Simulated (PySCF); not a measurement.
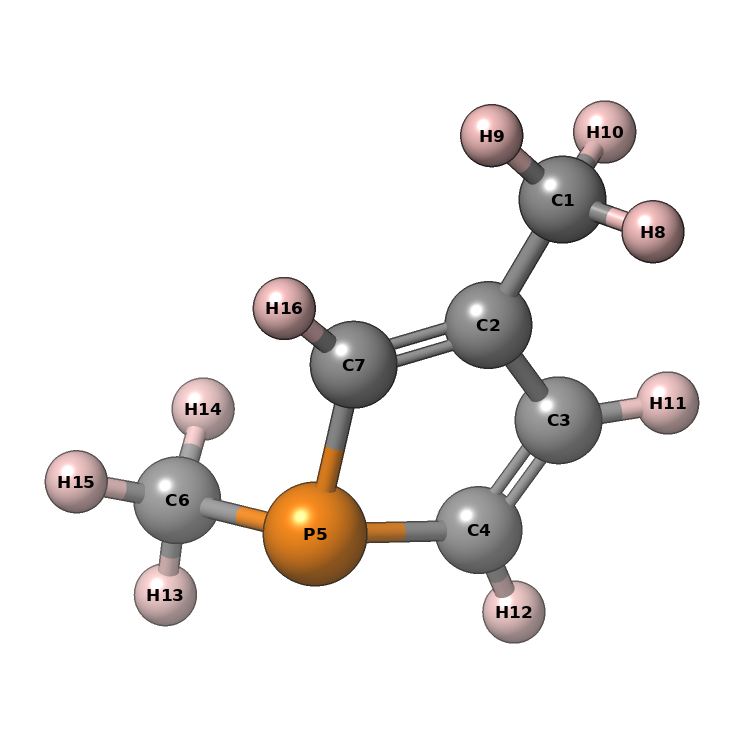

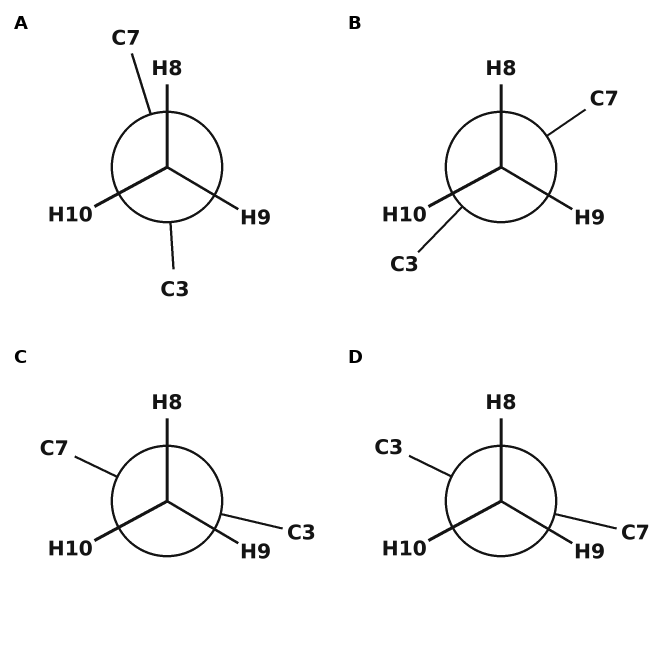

Distant atoms are faded towards the background colour. Bonds that would overlap in a projection are set slightly apart. The geometry was computed by an optimisation with PBE0-D3(BJ)/def2-SVP. No frequency run is at hand to confirm it as a minimum.

**Which Newman projection shows the view along C1–C2, with C1 in front?**

D. The torsion angle H8–C1–C2–C3 is −64°, synclinal (gauche).

The PBE0-D3(BJ)/def2-SVP geometry optimisation behind this (16 atoms in its input) took 83 s (wall time) on one thread of Arm Neoverse V1, with a peak memory of 0.59 GiB. The host was shared with other jobs, which can slow a run.
